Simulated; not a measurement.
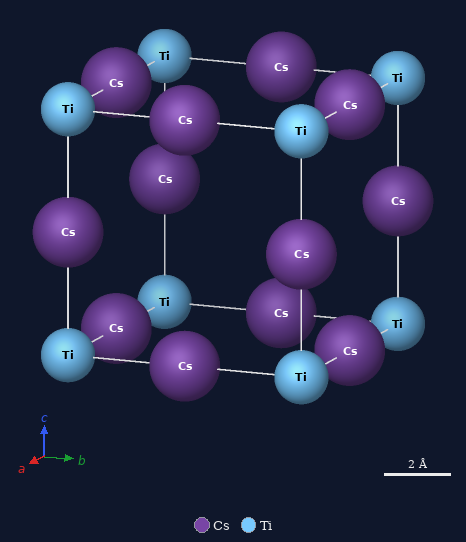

**Figure 1.** The structure (spheres-only view of the cell of the calculation, seen slightly off an axis).

## Run report: Cs3Ti, single-point calculation

- system: Cs3Ti (Pm-3m, 4 atoms in the cell)
- method: DFT, r2SCAN, plane waves, PAW, no spin polarisation

The structure was made by swapping elements on the sites of another compound; it need not be a known phase.

Input:
```yaml
crystal:
  lattice:
    - [7.7159094663, 0.0, 0.0]
    - [0.0, 7.7159094663, 0.0]
    - [0.0, 0.0, 7.7159094663]
  atoms:
    - { symbol: Cs, position: [0.5, 0.0, 0.0] }
    - { symbol: Cs, position: [0.0, 0.5, 0.0] }
    - { symbol: Cs, position: [0.0, 0.0, 0.5] }
    - { symbol: Ti, position: [0.0, 0.0, 0.0] }
kpoints:
  mp_grid: { grid: [3, 3, 3] }
hamiltonian:
  xc: r2scan
  pseudopotentials: { kind: paw, source: dft }
scf:
  occupations: { method: gaussian, width: 0.1 }
output:
  forces: true
  eigenvalues: true
  stress: true
```

Hardware: 1 thread of Arm Neoverse V2, 24 GiB of memory available, shared host.

Run as:
```bash
dft run input.yaml --threads 1 --pin off --max-ram 2560MiB --backend cpu --events-out ev --progress --plain --runs-dir out
```

Log:
```
Engine: dft, aarch64-unknown-linux-gnu
Pseudopotentials: kind: paw
Pseudopotential: Cs, paw, valence charge 9, recommended cutoff 520 eV (normal), Cs.paw
Pseudopotential: Ti, paw, valence charge 12, recommended cutoff 740 eV (normal), Ti.paw
Functional definition: r2SCAN
  parameter k0 = 0.174
  parameter k1 = 0.065
  parameter a1 = 4.9479
  exchange = r2scan_x(k0 = k0, k1 = k1, a1 = a1)
  correlation = r2scan_c
Crystal: 4 atoms, lattice volume = 459.369 Å³
Basis set: ecut = 740 eV, 20863 PW (Γ), exchange–correlation on 288×288×288 points (64 copies of the dense FFT grid, shifted against one another)
Bands: 24, of which v1, the nominal top of the filled ones, is band 20 counted from 1 (19 counted from 0)
Symmetry: 48 space group operations
Space group: Pm-3m (ITA 221), of the structure as read, at distance tolerance 7.7e-5 Å
k-points: 4 of 27
Non-local potential: Cs, projectors of the file, l = 0: 3, l = 1: 2, l = 2: 2, l = 3: 3
Non-local potential: Ti, projectors of the file, l = 0: 2, l = 1: 2, l = 2: 2, l = 3: 1
PAW form: soft (Blöchl's): semilocal exchange-correlation on the pseudo side does not see the compensation charge
PAW frozen core: Cs, regenerated for the run's functional (the file was generated under x = pbe(κ = 0.804, μ = 0.2195149727645171), c = pbe(β = 0.06672455060314922))
PAW frozen core: Ti, regenerated for the run's functional (the file was generated under x = pbe(κ = 0.804, μ = 0.2195149727645171), c = pbe(β = 0.06672455060314922))
PAW one-centre angular grid: Cs, 302 points (default); XC on 160 Gauss nodes
PAW one-centre angular grid: Ti, 590 points (default); XC on 160 Gauss nodes
Initial density: superposition of atomic densities (chi_scale 0.1, normalization cell, long waves kept (reshape's long-wave potential 0.01 eV rms))
Initial wavefunctions: pseudopotential atomic-orbital guess
Functional: x = r2scan, c = r2scan; τ floored in thin density (d = 2e-4 eV/Å³)
SCF iter   1: F=—  HF=-19637.465545 eV  |F-HF|=—  |Δ(HF+E_count)|=         —  Δρ=6.07e-2  dr2=3.86e1  dr2_τ=3.31e0  ethr=3.10e-3  ⟨swp⟩=22.8  Hψ=1046  notcnv=0
preconditioner: auto → LDOS  [insulator: Δε(μ)=0.170 eV  Ē_g=1.492 eV  σ=0.100 eV  W_gap=0.53  n_scr=32 (ndim 8)  ℏωp=4.6 eV  f_vac=0.156  D(μ)=7.49/eV (n_scr^D=32)  ε∞_Penn≈10.4  β→1.0]
SCF iter   2: F=—  HF=-19653.992963 eV  |F-HF|=—  |Δ(HF+E_count)|=    1.65e1  Δρ=1.67e-1  dr2=1.83e2  dr2_τ=4.03e1  ethr=3.10e-3  ⟨swp⟩=9.8  Hψ=536  notcnv=0  recentre
SCF iter   3: F=—  HF=-19631.555337 eV  |F-HF|=—  |Δ(HF+E_count)|=    2.24e1  Δρ=2.69e-2  dr2=5.18e0  dr2_τ=4.40e-1  ethr=3.10e-3  ⟨swp⟩=14.0  Hψ=586  notcnv=0
SCF iter   4: F=—  HF=-19631.118753 eV  |F-HF|=—  |Δ(HF+E_count)|=   4.37e-1  Δρ=1.46e-2  dr2=3.12e0  dr2_τ=1.39e-1  ethr=3.10e-3  ⟨swp⟩=5.8  Hψ=240  notcnv=0  defer=1
SCF iter   5: F=—  HF=-19631.836741 eV  |F-HF|=—  |Δ(HF+E_count)|=   7.18e-1  Δρ=4.00e-2  dr2=1.52e1  dr2_τ=1.71e0  ethr=3.10e-3  ⟨swp⟩=8.0  Hψ=273  notcnv=0  defer=1  recentre
SCF iter   6: F=—  HF=-19631.115735 eV  |F-HF|=—  |Δ(HF+E_count)|=   7.21e-1  Δρ=1.05e-2  dr2=9.93e-1  dr2_τ=1.02e-1  ethr=3.10e-3  ⟨swp⟩=7.5  Hψ=341  notcnv=0  defer=1
SCF iter   7: F=—  HF=-19631.305987 eV  |F-HF|=—  |Δ(HF+E_count)|=   1.90e-1  Δρ=2.70e-2  dr2=7.78e0  dr2_τ=7.20e-1  ethr=2.54e-3  ⟨swp⟩=8.8  Hψ=237  notcnv=0  defer=1  recentre
SCF iter   8: F=—  HF=-19631.105195 eV  |F-HF|=—  |Δ(HF+E_count)|=   2.01e-1  Δρ=1.16e-3  dr2=2.42e-2  dr2_τ=1.30e-3  ethr=2.54e-3  ⟨swp⟩=5.0  Hψ=196  notcnv=0  defer=1
SCF iter   9: F=—  HF=-19631.110184 eV  |F-HF|=—  |Δ(HF+E_count)|=   4.99e-3  Δρ=1.42e-3  dr2=3.06e-2  dr2_τ=1.24e-3  ethr=6.20e-5  ⟨swp⟩=5.8  Hψ=247  notcnv=0
SCF iter  10: F=—  HF=-19631.109713 eV  |F-HF|=—  |Δ(HF+E_count)|=   4.72e-4  Δρ=1.36e-3  dr2=2.29e-2  dr2_τ=1.42e-3  ethr=6.20e-5  ⟨swp⟩=1.8  Hψ=103  notcnv=0
SCF iter  11: F=—  HF=-19631.109425 eV  |F-HF|=—  |Δ(HF+E_count)|=   2.88e-4  Δρ=7.28e-4  dr2=5.12e-3  dr2_τ=5.16e-4  ethr=5.88e-5  ⟨swp⟩=1.0  Hψ=96  notcnv=0
SCF iter  12: F=—  HF=-19631.109626 eV  |F-HF|=—  |Δ(HF+E_count)|=   2.01e-4  Δρ=1.37e-4  dr2=3.41e-4  dr2_τ=5.23e-6  ethr=1.31e-5  ⟨swp⟩=3.8  Hψ=135  notcnv=0
SCF iter  13: F=—  HF=-19631.109706 eV  |F-HF|=—  |Δ(HF+E_count)|=   8.05e-5  Δρ=6.03e-5  dr2=5.76e-5  dr2_τ=2.38e-6  ethr=8.74e-7  ⟨swp⟩=4.2  Hψ=251  notcnv=0
SCF iter  14: F=—  HF=-19631.109847 eV  |F-HF|=—  |Δ(HF+E_count)|=   1.40e-4  Δρ=4.86e-5  dr2=5.77e-5  dr2_τ=1.28e-6  ethr=1.48e-7  ⟨swp⟩=3.2  Hψ=130  notcnv=0
SCF iter  15: F=—  HF=-19631.109851 eV  |F-HF|=—  |Δ(HF+E_count)|=   4.54e-6  Δρ=8.36e-5  dr2=1.99e-5  dr2_τ=9.79e-6  ethr=1.48e-7  ⟨swp⟩=3.5  Hψ=238  notcnv=0
SCF iter  16: F=—  HF=-19631.109850 eV  |F-HF|=—  |Δ(HF+E_count)|=   9.76e-7  Δρ=3.30e-5  dr2=7.54e-6  dr2_τ=1.32e-6  ethr=5.09e-8  ⟨swp⟩=3.2  Hψ=200  notcnv=0
SCF iter  17: F=—  HF=-19631.109851 eV  |F-HF|=—  |Δ(HF+E_count)|=   1.85e-7  Δρ=2.56e-5  dr2=6.25e-6  dr2_τ=6.59e-7  ethr=1.93e-8  ⟨swp⟩=3.0  Hψ=130  notcnv=0
SCF iter  18: F=—  HF=-19631.109851 eV  |F-HF|=—  |Δ(HF+E_count)|=   6.66e-8  Δρ=1.23e-5  dr2=1.29e-6  dr2_τ=1.82e-7  ethr=1.60e-8  ⟨swp⟩=2.8  Hψ=155  notcnv=0
SCF iter  19: F=-19631.109851 eV  HF=-19631.109851 eV  |F-HF|=5.51e-8  |Δ(HF+E_count)|=   1.53e-8  Δρ=3.76e-6  dr2=7.03e-8  dr2_τ=3.74e-9  ethr=2.56e-10  ⟨swp⟩=30.2  Hψ=1182  notcnv=0
SCF 1 converged in 19 iterations: F = -19631.109851 eV  dr2 = 7.03e-8
  greatest PAW one-centre occupation: 0.934 electrons in one spin orbital (limit 2), on the Ti atom at site 3 (counted from 0), in its partial waves of l = 0
```

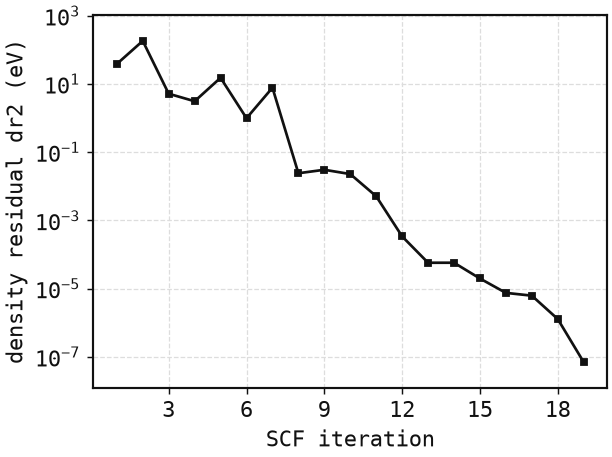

**Figure 2.** Convergence of the self-consistent field: density residual dr2 against the SCF iteration. The residual falls unevenly and jumps up by a factor of two or more 3 times on the way down.

```
SCF converged after 19 iterations
Free energy (F): -19631.109851 eV
Harris-Foulkes:  -19631.109851 eV  (|F-HF|=5.51e-8)
Internal energy: -19630.906455 eV  (E = F + TS)
E sigma→0 (E₀):  -19631.008153 eV
Entropy (-TS):   -0.203396 eV (-50.849 meV/atom)
Fermi energy:    1.642669 eV
--- Per-component energies (eV) ---
  E_band       = -612.820112
  E_kinetic    = 887.944401
  E_local      = -3931.418890  (includes V_loc(G=0)·N_el)
  E_nonlocal   = 311.636168
  E_hartree    = 1444.674990
  E_xc         = -498.590999
  E_vxc        = -593.721942  (∫ρ·V_xc dr)
  E_paw        = -16498.285570  (= ΣΔE_a)
  E_vpaw       = -214.146076  (= ΣTr[D̂ρ^β])
  E_aug_tail   = 0.000001  (compensation charges beyond the density's cutoff)
  E_vtau       = 37.520169  (kinetic-family band-sum trace: ∫τ·v_τ [+ j·A + Jᵃ·Aᵃ] dr)
  E_ewald      = -1346.766834
  E_core_change = -0.099724  (= ΣΔE_core)
  E_smearing   = -0.203396  (= −TS)
  E_closure    = -0.000000  (closes the sum)
  Σ components = -19631.109851   (vs F -19631.109851, Δ=0.00e0)
--- Forces (eV/Å), atoms counted from 1 ---
  atom   1  Cs    -0.00000000    -0.00000000     0.00000000
  atom   2  Cs     0.00000000     0.00000000     0.00000000
  atom   3  Cs     0.00000000     0.00000000     0.00000000
  atom   4  Ti     0.00000000     0.00000000     0.00000000
  max |Σ_I F_I| component: 5.20e-30 eV/Å
--- Stress (GPa, compression-positive) ---
       -0.017756       0.000000      -0.000000
       -0.000000      -0.017756       0.000000
       -0.000000       0.000000      -0.017756
  P = ⅓ Tr σ = -0.0178 GPa (-0.178 kbar)
--- Band table (eV) ---
  k-point 0: bands = ["-58.0456", "-33.2954", "-33.2954", "-33.2954", "-22.8474", "-22.8402", "-22.8402", "-9.3554", "-9.3554", "-9.3554", "-9.3088", "-9.3088", "-9.3088", "-9.2402", "-9.2402", "-9.2402", "-0.7587", "1.5186", "1.5186", "1.5186", "1.5649", "2.0880", "2.0880", "2.9504"]
  k-point 1: bands = ["-58.0456", "-33.2954", "-33.2954", "-33.2954", "-22.8459", "-22.8416", "-22.8402", "-9.3428", "-9.3428", "-9.3373", "-9.3137", "-9.3137", "-9.3097", "-9.2688", "-9.2484", "-9.2484", "-0.4934", "1.4280", "1.5317", "1.6066", "1.6066", "2.1190", "2.1774", "2.4959"]
  k-point 2: bands = ["-58.0456", "-33.2954", "-33.2954", "-33.2954", "-22.8446", "-22.8419", "-22.8411", "-9.3530", "-9.3315", "-9.3301", "-9.3228", "-9.3150", "-9.3008", "-9.2883", "-9.2603", "-9.2341", "-0.2149", "1.5684", "1.6177", "1.6276", "1.6607", "1.6795", "2.2647", "2.5087"]
  k-point 3: bands = ["-58.0456", "-33.2954", "-33.2954", "-33.2954", "-22.8437", "-22.8419", "-22.8419", "-9.3675", "-9.3469", "-9.3469", "-9.3410", "-9.2913", "-9.2913", "-9.2860", "-9.2366", "-9.2366", "0.0807", "1.6641", "1.6740", "1.6740", "1.7325", "1.7325", "1.7506", "2.5219"]
```

Results in brief:

| quantity | value |
| --- | --- |
| outcome | converged |
| space group (tolerance 0.01 Å) | Pm-3m (221) |
| electrons treated | 39 |
| free energy | −19631.1099 eV |
| Fermi energy | 1.643 eV |
| gap on the k-point mesh | none (metallic) |
| pressure | −0.02 GPa |
| largest force (length of the vector) | under 0.001 eV/Å |
| wall time | 56 s |
| peak memory | 2.2 GiB |

Settings chosen away from the usual ones: kpoints.mp_grid.grid set to [3, 3, 3] (from [8, 8, 8]); hamiltonian.pseudopotentials set to {"kind": "paw", "source": "dft"}; basis.ecutwfc removed. These settings are looser than, or depart from, a standard set-up, so the numbers are not reference values for this system.
